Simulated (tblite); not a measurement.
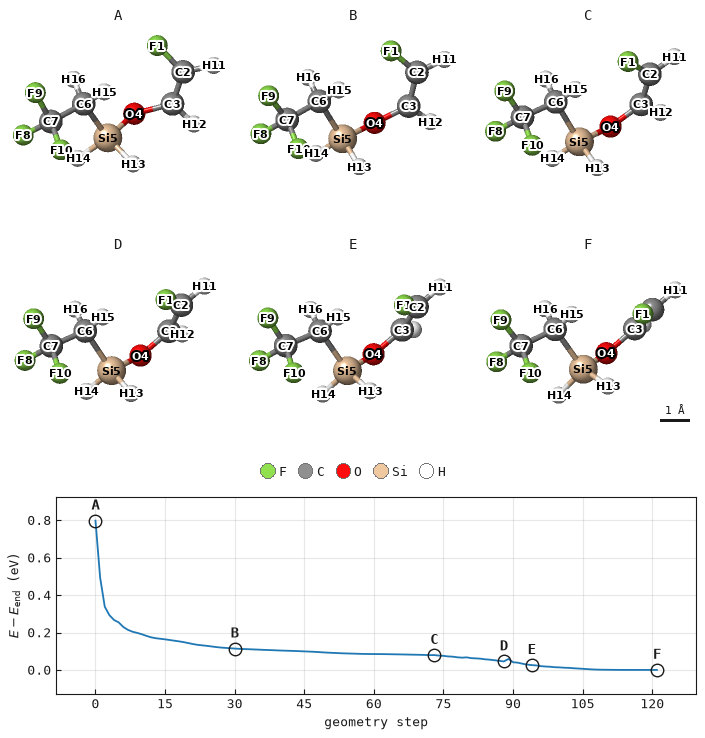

Frames of a relaxation of C$_{4}$H$_{6}$F$_{4}$OSi, marked on the history of the run. A ball-and-stick model, seen from a free direction.

All numbers below come from tblite, GFN2-xTB geometry optimisation, gas phase. 

### What happens along the run?

The atom that moves furthest after the best rigid fit is F1 (1.83 Å). Largest moves by element: F 1.83 Å, H 1.57 Å, C 0.39 Å, O 0.39 Å, Si 0.29 Å. Near-neighbour distances that change, for instance: O4–Si5 1.751 → 1.636 Å, C3–O4 1.406 → 1.337 Å, Si5–C6 1.857 → 1.915 Å, C7–F8 1.395 → 1.345 Å. Bond angles that change, for instance: C3–O4–Si5 122.6° → 134.1°, O4–Si5–H14 105.7° → 97.2°, C6–C7–F9 105.7° → 113.3°. Groups turn about C3–O4 by about 90°, O4–Si5 by about 25°. After 121 geometry steps the energy has fallen by 0.798 eV. The run took 0.63 s on 1 thread of AMD EPYC 9R45 96-Core Processor (shared host). From step 0 to 30: O4 moves most (0.42 Å), energy −0.683 eV. From step 30 to 73: F1 moves most (0.65 Å), energy −0.035 eV. From step 73 to 88: F1 moves most (0.48 Å), energy −0.034 eV. From step 88 to 94: F1 moves most (0.23 Å), energy −0.020 eV. From step 94 to 121: F1 moves most (0.33 Å), energy −0.026 eV.

| step | E − E(0), eV |
| --- | --- |
| 0 | 0.0000 |
| 1 | -0.3030 |
| 2 | -0.4596 |
| 3 | -0.5049 |
| 4 | -0.5307 |
| 5 | -0.5435 |
| 6 | -0.5680 |
| 7 | -0.5835 |
| 8 | -0.5936 |
| 9 | -0.5997 |
| 10 | -0.6071 |
| 16 | -0.6377 |
| 22 | -0.6634 |
| 28 | -0.6798 |
| 33 | -0.6868 |
| 39 | -0.6929 |
| 45 | -0.6984 |
| 51 | -0.7062 |
| 57 | -0.7115 |
| 63 | -0.7134 |
| 68 | -0.7158 |
| 74 | -0.7209 |
| 80 | -0.7303 |
| 86 | -0.7457 |
| 92 | -0.7641 |
| 98 | -0.7805 |
| 103 | -0.7884 |
| 109 | -0.7962 |
| 115 | -0.7974 |
| 121 | -0.7976 |
